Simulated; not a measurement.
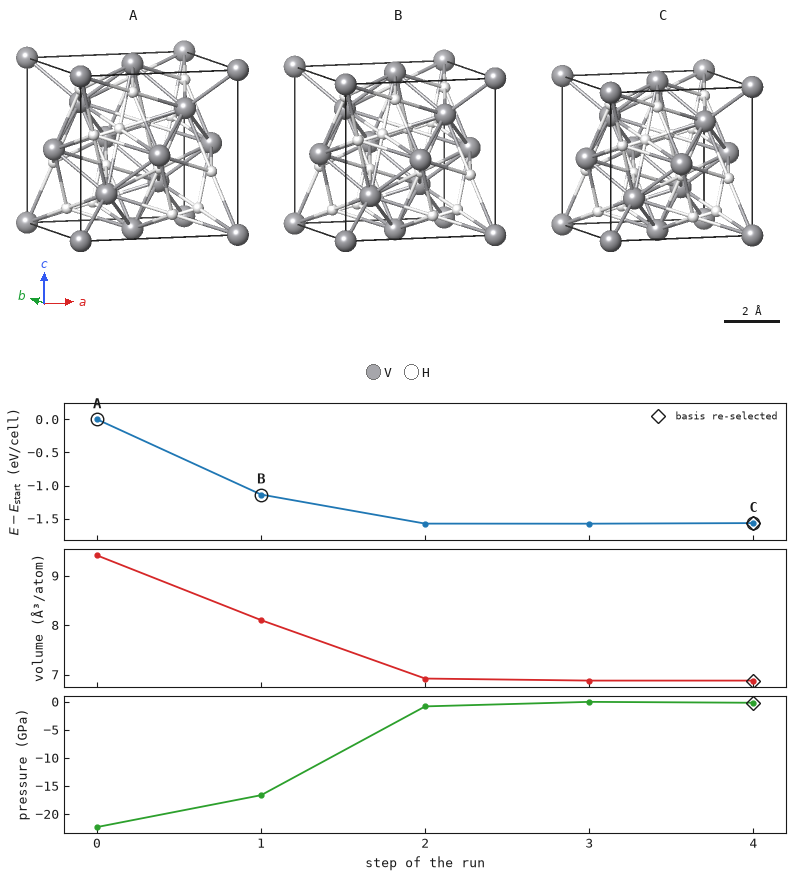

Frames of a relaxation of a crystal of VH2 (a generated structure, set up in Fd-3m) (coarse preliminary run), marked on the history of the run. The picture is a ball-and-stick view of the conventional cell (4 times the calculation's cell), seen slightly off an axis. Lengths and directions refer to the drawn axes.

Computed with an electronic-structure code, DFT PBE, scalar-relativistic, plane waves, PAW.

Input file:
```yaml
crystal:
  lattice:
    - [0.0, 3.04507667, 3.04507667]
    - [3.04507667, 0.0, 3.04507667]
    - [3.04507667, 3.04507667, 0.0]
  atoms:
    - { symbol: V, position: [0.0, 0.0, 0.0], spin: 2.0 }
    - { symbol: V, position: [0.25, 0.25, 0.25], spin: 2.0 }
    - { symbol: H, position: [0.625, 0.625, 0.625] }
    - { symbol: H, position: [0.125, 0.625, 0.625] }
    - { symbol: H, position: [0.625, 0.625, 0.125] }
    - { symbol: H, position: [0.625, 0.125, 0.625] }
basis:
  ecutwfc: 420
kpoints:
  mp_grid: { grid: [6, 6, 6] }
hamiltonian:
  xc: pbe
scf:
  occupations: { method: gaussian, width: 0.1 }
  lower_state_search: "off"
output:
  forces: true
  stress: true
  eigenvalues: true
  populations: true
magnetization:
  spin_polarized: true
relax:
  adjacent_minimum: "off"
  f_tol: 0.04
  max_steps: 70
  cell: { stress_tol: 0.4 }
```

Command:
```bash
dft run input.yaml --threads 1 --pin off --max-ram 2048MiB --backend cpu --events-out ev --progress --plain --runs-dir out
```

**Describe the path.**

No atom moves by more than 0.005 Å relative to the cell. The drawn cell changes as follows: a = b = c 6.090 → 5.485 Å (−9.9 %); the volume changes by −26.9 %. Among the contacts that change: V1–V2 2.637 → 2.375 Å, V1–H3 2.525 → 2.274 Å. The space group stays Fd-3m (No. 227). After 3 accepted moves (4 points after the start) the energy has fallen by 1.568 eV per cell of the calculation. All forces vanish by symmetry, so only the cell relaxes. Pressure: −22.31 GPa at the start and −0.18 GPa at the end. The SCF was repeated once at an unchanged geometry on a basis and grid sized afresh for the cell, which shifted the energy by 9.0 meV per cell of the calculation at most. The run may lie on a higher electronic state than the lowest, so the end point isn't shown to be the ground-state structure. The run took 32 s on 1 thread of Intel(R) Xeon(R) Platinum 8488C (Sapphire Rapids) (shared host), peak memory 0.45 GiB. From step 0 to 1: volume −13.9 %, energy −1.137 eV per cell of the calculation. From step 1 to 4: volume −15.1 %, energy −0.432 eV per cell of the calculation.

```json
{"step": "0", "E − E(0), meV/atom": "0.00", "pressure, GPa": "-22.31", "volume, Å³/atom": "9.412", "note": ""}
{"step": "1", "E − E(0), meV/atom": "-189.43", "pressure, GPa": "-16.63", "volume, Å³/atom": "8.101", "note": ""}
{"step": "2", "E − E(0), meV/atom": "-262.70", "pressure, GPa": "-0.82", "volume, Å³/atom": "6.919", "note": ""}
{"step": "3", "E − E(0), meV/atom": "-262.86", "pressure, GPa": "-0.02", "volume, Å³/atom": "6.877", "note": ""}
{"step": "4", "E − E(0), meV/atom": "-261.36", "pressure, GPa": "-0.18", "volume, Å³/atom": "6.877", "note": "same geometry, new basis"}
```
